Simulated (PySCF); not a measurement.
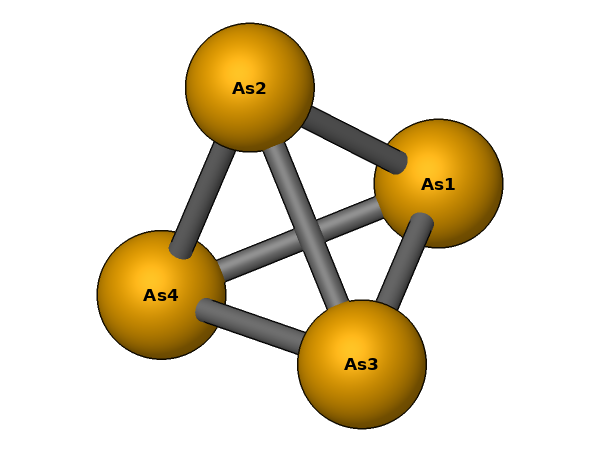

The questions are on ESP-fitted charges. The geometry was computed by an optimisation with PBE0-D3(BJ)/def2-SVP. No frequency run is at hand to confirm it as a minimum. Method: PBE0/pcSseg-1 in dichloromethane (IEF-PCM) (PySCF 2.14.0).

List the ESP-fitted charges.

| atom | value (e) |
| --- | --- |
| As1 | 0.00 |
| As2 | 0.00 |
| As3 | 0.00 |
| As4 | 0.00 |

Cost: the PBE0/pcSseg-1 NMR shielding run behind this (4 atoms in its input) took 38 s on one thread of Arm Neoverse N1, with a peak memory of 0.88 GiB. The host was shared with other jobs.
